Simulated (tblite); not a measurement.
Run report: C2H5Cl2Si, frequency calculation

System: C2H5Cl2Si, multiplicity 2.
Method: GFN2-xTB harmonic vibrations, gas phase (tblite 0.8.0).

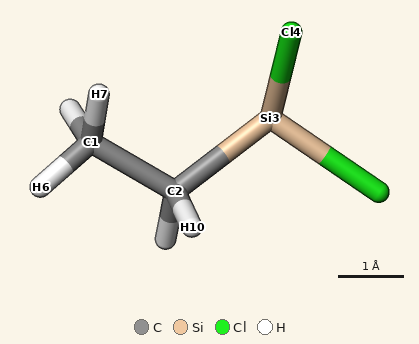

Fig. 1: The input geometry (stick view, seen at a tilt; atoms are numbered from 1 in the order of the input). Bond lengths as drawn: Cl–Si 2.04 Å, C–C 1.52 Å, C–H 1.09 Å and C–Si 1.91 Å.

The input
```
{"job": {"kind": "ir", "xc": "GFN2-xTB", "basis": "xTB"}, "charge": 0, "multiplicity": 2}
C     -1.325803     0.094077     0.614525
C     -0.403752    -0.342255    -0.518696
Si     1.417590     0.194824    -0.278854
Cl     2.148653    -0.604820     1.450632
Cl     2.535915    -0.518138    -1.834858
H     -2.331350    -0.288267     0.449012
H     -0.969194    -0.284500     1.569189
H     -1.377455     1.177986     0.676194
H     -0.780293     0.047467    -1.464657
H     -0.425440    -1.433576    -0.595863
```

The first line tells a small driver script what to run in tblite; the rest is the geometry in Å.

Hardware: 1 CPU thread, shared host.

Launch command:
```bash
OMP_NUM_THREADS=1 python <driver script> task.json out
```

Output
```
mode    cm-1     km/mol
  1      51.8      0.29
  2     105.1      1.80
  3     134.4      4.62
  4     175.8      3.70
  5     249.1      2.12
  6     281.1      3.30
  7     434.2     27.23
  8     486.3    100.56
  9     683.6     63.55
 10     738.8     37.98
 11     985.6      7.99
 12    1022.2      8.05
 13    1076.5     13.24
 14    1229.9      0.95
 15    1269.6      3.49
 16    1418.1      4.84
 17    1459.9      0.77
 18    1502.6      4.30
 19    1504.3      3.97
 20    2935.8     23.34
 21    2993.4     16.27
 22    3025.7     34.00
 23    3041.8     31.04
 24    3046.3     12.79
ZPE 178.553  H(298)-E 200.646  G(298)-E 91.000 kJ/mol  S 367.76 J/(mol K)
```

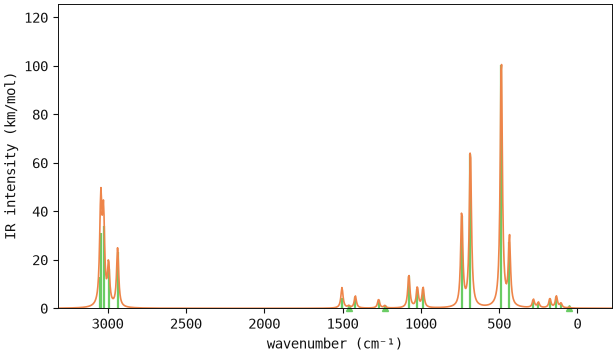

Fig. 2: Harmonic infrared spectrum, unscaled: sticks (degenerate modes added up, dark ones marked on the axis) with a Lorentzian envelope of 16 cm⁻¹ full width, scaled to the tallest stick. 24 modes from 52 to 3046 cm⁻¹, none imaginary. The strongest line is at 486 cm⁻¹ (101 km/mol).

Key numbers

```tsv
quantity	value
outcome	converged
total energy	−481.2798 eV
zero-point energy	42.6750 kcal/mol
peak memory	0.31 GiB
```

The GFN2-xTB harmonic vibrations run behind this (10 atoms in its input) needed 0.27 s of wall time on one thread of Arm Neoverse V2. The machine was shared, so the time is rough.
